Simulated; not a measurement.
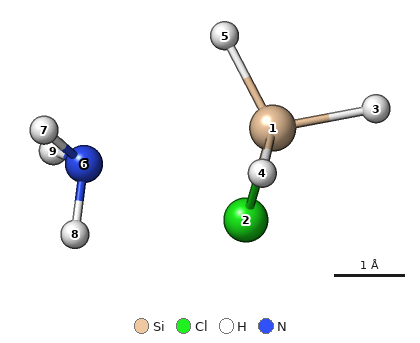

Fig. 1: The starting structure (ball-and-stick view, seen at a tilt; atoms are numbered from 1 in the order of the input).

## Nudged elastic band of SiNH6Cl (part 1 of 2)

The run: nudged elastic band of SiNH6Cl. Method and program: RKS PBE/def2-SVP.

The run did not end well. One setting was made poor on purpose. It belongs to a series of runs on one base structure; here: band between the two ends.

Input file:
```yaml
crystal:
  periodic: [false, false, false]
  atoms:
    - { symbol: Si, position_ang: [0.269703, 0.022535, 0.007452] }
    - { symbol: Cl, position_ang: [0.575878, 0.224978, 2.078642] }
    - { symbol: H, position_ang: [1.68464, 0.056787, -0.525374] }
    - { symbol: H, position_ang: [-0.430541, 1.197937, -0.601864] }
    - { symbol: H, position_ang: [-0.285016, -1.31436, -0.377737] }
    - { symbol: "N", position_ang: [-2.311292, -0.043565, 0.99659] }
    - { symbol: H, position_ang: [-3.120878, -0.227592, 0.387858] }
    - { symbol: H, position_ang: [-2.50426, 0.845861, 1.476942] }
    - { symbol: H, position_ang: [-2.328733, -0.762582, 1.732492] }
basis:
  gaussian: { orbitals: def2-SVP }
hamiltonian:
  xc: pbe
neb:
  order_check: false
  images: 7
  f_tol: 0.03
  max_iterations: 10
  final_atoms:
    - { symbol: Si, position_ang: [-0.44464822, -0.01475805, -0.4324102] }
    - { symbol: Cl, position_ang: [-0.283122, 0.51525741, 3.34368173] }
    - { symbol: H, position_ang: [0.62109101, -0.98199196, -0.01382541] }
    - { symbol: H, position_ang: [0.02841655, 1.40579926, -0.36170282] }
    - { symbol: H, position_ang: [-0.86123779, -0.32433926, -1.8492363] }
    - { symbol: "N", position_ang: [-1.77158187, -0.17248154, 0.75038534] }
    - { symbol: H, position_ang: [-2.16107628, -1.11738631, 0.85721556] }
    - { symbol: H, position_ang: [-2.5524746, 0.48458533, 0.63110437] }
    - { symbol: H, position_ang: [-1.0258658, 0.20531412, 2.24978875] }
  initial_path:
    images:
      - { positions_ang: [[0.269703, 0.022535, 0.007452], [0.575878, 0.224978, 2.078642], [1.68464, 0.056787, -0.525374], [-0.430541, 1.197937, -0.601864], [-0.285016, -1.31436, -0.377737], [-2.311292, -0.043565, 0.99659], [-3.120878, -0.227592, 0.387858], [-2.50426, 0.845861, 1.476942], [-2.328733, -0.762582, 1.732492]] }
      - { positions_ang: [[0.2031552, 0.01493147, 0.00704618], [0.42892422, 0.164581, 2.18042281], [1.60928938, 0.03741803, -0.51198894], [-0.49004784, 1.19655582, -0.57148418], [-0.38717394, -1.28333011, -0.40552508], [-2.23654452, -0.02992715, 0.91290616], [-3.02458568, -0.31738624, 0.33312631], [-2.45242052, 0.78893969, 1.4783916], [-2.1010953, -0.57178352, 1.75210614]] }
      - { positions_ang: [[0.13660739, 0.00732795, 0.00664036], [0.28197045, 0.10418401, 2.28220362], [1.53393877, 0.01804906, -0.49860387], [-0.54955467, 1.19517463, -0.54110436], [-0.48933188, -1.25230021, -0.43331317], [-2.16179705, -0.0162893, 0.82922232], [-2.92829336, -0.40718048, 0.27839462], [-2.40058104, 0.73201837, 1.4798412], [-1.87345761, -0.38098503, 1.77172027]] }
      - { positions_ang: [[0.07005959, -0.00027558, 0.00623455], [0.13501667, 0.04378701, 2.38398443], [1.45858815, -0.00131991, -0.48521881], [-0.60906151, 1.19379345, -0.51072454], [-0.59148982, -1.22127032, -0.46110125], [-2.08704957, -0.00265145, 0.74553849], [-2.83200104, -0.49697472, 0.22366293], [-2.34874156, 0.67509706, 1.4812908], [-1.64581991, -0.19018655, 1.79133441]] }
      - { positions_ang: [[0.00351178, -0.0078791, 0.00582873], [-0.01193711, -0.01660998, 2.48576524], [1.38323753, -0.02068888, -0.47183375], [-0.66856835, 1.19241227, -0.48034472], [-0.69364776, -1.19024042, -0.48888934], [-2.01230209, 0.0109864, 0.66185465], [-2.73570872, -0.58676896, 0.16893124], [-2.29690208, 0.61817575, 1.4827404], [-1.41818221, 0.00061194, 1.81094855]] }
      - { positions_ang: [[-0.10852822, -0.00959884, -0.103731], [-0.07973333, 0.11635687, 2.70024436], [1.1927009, -0.26101465, -0.35733166], [-0.49432212, 1.24575902, -0.45068424], [-0.73554527, -0.97376513, -0.82897608], [-1.95212204, -0.03488058, 0.68398732], [-2.59205061, -0.7194233, 0.34100232], [-2.36079521, 0.58477814, 1.26983139], [-1.32010311, 0.05178748, 1.9206586]] }
      - { positions_ang: [[-0.22056822, -0.01131857, -0.21329074], [-0.14752956, 0.24932371, 2.91472348], [1.00216427, -0.50134042, -0.24282958], [-0.3200759, 1.29910576, -0.42102377], [-0.77744277, -0.75728984, -1.16906282], [-1.89194198, -0.08074757, 0.70611999], [-2.4483925, -0.85207764, 0.5130734], [-2.42468834, 0.55138054, 1.05692238], [-1.222024, 0.10296303, 2.03036865]] }
      - { positions_ang: [[-0.33260822, -0.01303831, -0.32285047], [-0.21532578, 0.38229056, 3.1292026], [0.81162764, -0.74166619, -0.12832749], [-0.14582967, 1.35245251, -0.39136329], [-0.81934028, -0.54081455, -1.50914956], [-1.83176192, -0.12661455, 0.72825266], [-2.30473439, -0.98473197, 0.68514448], [-2.48858147, 0.51798293, 0.84401337], [-1.1239449, 0.15413857, 2.1400787]] }
      - { positions_ang: [[-0.44464822, -0.01475805, -0.4324102], [-0.283122, 0.51525741, 3.34368173], [0.62109101, -0.98199196, -0.01382541], [0.02841655, 1.40579926, -0.36170282], [-0.86123779, -0.32433926, -1.8492363], [-1.77158187, -0.17248154, 0.75038534], [-2.16107628, -1.11738631, 0.85721556], [-2.5524746, 0.48458533, 0.63110437], [-1.0258658, 0.20531412, 2.24978875]] }
```

Run as:
```bash
dft run input.yaml --threads 1 --pin off --max-ram 2048MiB --backend cpu --events-out ev --progress --plain --runs-dir out
```

Log:
```
Engine: dft, x86_64-unknown-linux-gnu
Functional definition: PBE
  parameter kappa = 0.804
  parameter beta = 0.06672455060314922
  exchange = pbe_x(kappa = kappa, mu = beta*pi^2/3)
  correlation = pbe_c(beta = beta)
911 factors; their error is unknown
mean field evaluation 1: about -21963.6957 eV, gradient 5.5e1 eV
mean field evaluation 2: about -21945.9684 eV, gradient 9.7e1 eV
mean field evaluation 4: about -21970.0585 eV, gradient 2.4e0 eV
mean field evaluation 8: about -21970.0739 eV, gradient 2.4e-2 eV
mean field evaluation 16: about -21970.0139 eV, gradient 4.4e-5 eV
mean field -21970.01393066 eV, -807.3831201414 hartree, gradient 4.4e-5 eV, S^2 0.000000; 0 other end points of the search recorded, 0 dependent functions left out
the calculation of the forces begins
reference -21970.01396540 eV, -807.3831214183 hartree; 22, 22 occupied and 58, 58 virtual orbitals, 911 factors
911 factors; their error is unknown
mean field evaluation 32: about -21969.7248 eV, gradient 8.5e-5 eV
mean field -21969.72479272 eV, -807.3724945182 hartree, gradient 1.4e-5 eV, S^2 0.000000; 0 other end points of the search recorded, 0 dependent functions left out
[... from here on the field's lines of each further geometry are left out, up to the last ...]
NEB iter   1: max|band force component| = 6.764e0 eV/Å  barrier→ = 3.9714 eV  barrier← = 3.6822 eV  Δτ_max = 0.2000 Å  (226 SCF iters)
NEB iter   2: max|band force component| = 2.357e0 eV/Å  barrier→ = 2.4970 eV  barrier← = 2.2078 eV  Δτ_max = 0.2000 Å  (213 SCF iters)
NEB iter   3: max|band force component| = 1.529e0 eV/Å  barrier→ = 1.3311 eV  barrier← = 1.0419 eV  Δτ_max = 0.1942 Å  (204 SCF iters)
NEB iter   4: max|band force component| = 1.430e0 eV/Å  barrier→ = 0.9741 eV  barrier← = 0.6850 eV  Δτ_max = 0.1953 Å  (192 SCF iters)
NEB iter   5: max|band force component| = 7.798e-1 eV/Å  barrier→ = 0.8524 eV  barrier← = 0.5633 eV  Δτ_max = 0.1956 Å  (184 SCF iters)
NEB iter   6: max|band force component| = 4.512e-1 eV/Å  barrier→ = 0.7948 eV  barrier← = 0.5056 eV  CI = image 4  Δτ_max = 0.1966 Å  (181 SCF iters)
NEB iter   7: max|band force component| = 4.484e-1 eV/Å  barrier→ = 0.7629 eV  barrier← = 0.4737 eV  CI = image 4  Δτ_max = 0.2000 Å  (183 SCF iters)
NEB iter   8: max|band force component| = 7.616e-1 eV/Å  barrier→ = 0.6740 eV  barrier← = 0.3848 eV  CI = image 4  Δτ_max = 0.1006 Å  (181 SCF iters)
NEB iter   9: max|band force component| = 3.452e-1 eV/Å  barrier→ = 0.6421 eV  barrier← = 0.3529 eV  CI = image 4  Δτ_max = 0.2000 Å  (181 SCF iters)
the calculation of the forces begins
reference -21969.60686959 eV, -807.3681609231 hartree; 22, 22 occupied and 58, 58 virtual orbitals, 911 factors
these checks for a lower state are left out or cut short: starts, cluster_reference, orbital_swaps, neighbouring_geometries, increment
911 factors; their error is unknown
mean field -21969.71093052 eV, -807.3719850918 hartree, gradient 2.2e-5 eV, S^2 0.000000; 0 other end points of the search recorded, 0 dependent functions left out
the calculation of the forces begins
reference -21969.71096373 eV, -807.3719863120 hartree; 22, 22 occupied and 58, 58 virtual orbitals, 911 factors
NEB iter  10: max|band force component| = 1.790e0 eV/Å  barrier→ = 0.6036 eV  barrier← = 0.3145 eV  CI = image 5  Δτ_max = 0.1012 Å  (183 SCF iters)
```

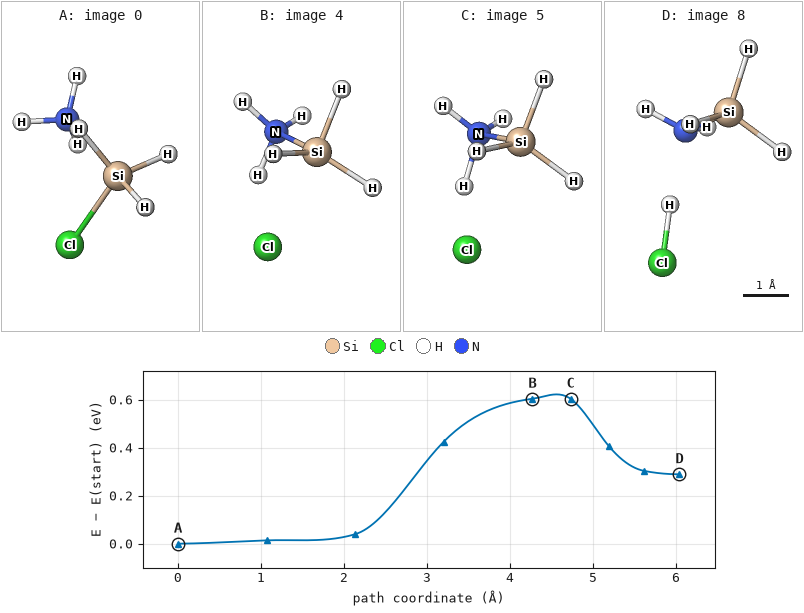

Fig. 2: Images of the last band (counted from 0; ball-and-stick, seen at a tilt) above the energy along the path; the line is a cubic interpolation that uses the forces. The highest image is number 5, 0.604 eV above the start and 0.315 eV above the end (the climbing image); the end lies 0.289 eV above the start. The path is 6.04 Å long. The band had not converged after 10 iterations.

Time and hardware: the PBE/def2-SVP path search behind this (9 atoms in its input) lasted 68 s of wall time on one thread of Intel Xeon 6975P-C (Granite Rapids), with a peak memory of 0.12 GiB. The host was shared, and the program was a development build.
